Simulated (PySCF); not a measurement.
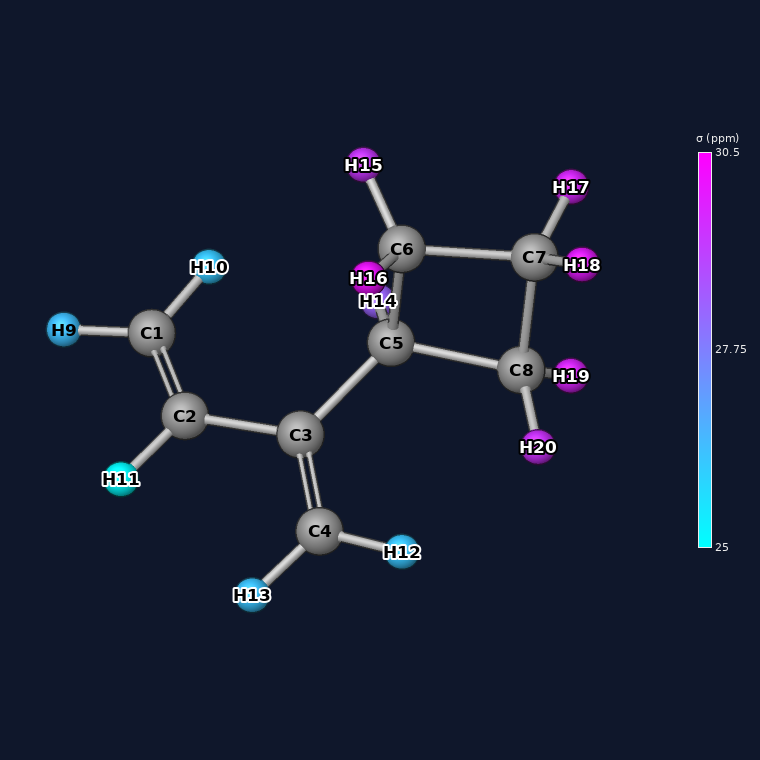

Atoms are coloured by their isotropic NMR shieldings (H only, the others grey). Geometry: an image of a reaction path computed with GFN2-xTB, not a minimum. Method: GIAO PBE0/pcSseg-1 NMR shielding, non-relativistic, gas phase (PySCF 2.14.0).

> Which H atom is the most shielded (lowest chemical shift)?

H16 (30.10 ppm).

> Which H atom is the least shielded (highest chemical shift)?

H11 (25.08 ppm).

> How wide is the range of H shifts?

5.02 ppm.

Give the isotropic NMR shieldings of the H atoms atom by atom.

```
atom  σ (ppm)
  H9    26.36
 H10    26.18
 H11    25.08
 H12    26.24
 H13    26.28
 H14    28.32
 H15    29.32
 H16    30.10
 H17    29.67
 H18    29.93
 H19    29.71
 H20    29.41
```

The PBE0/pcSseg-1 NMR shielding run behind this (20 atoms in its input) took 71 s of wall time on one thread (processor not recorded).
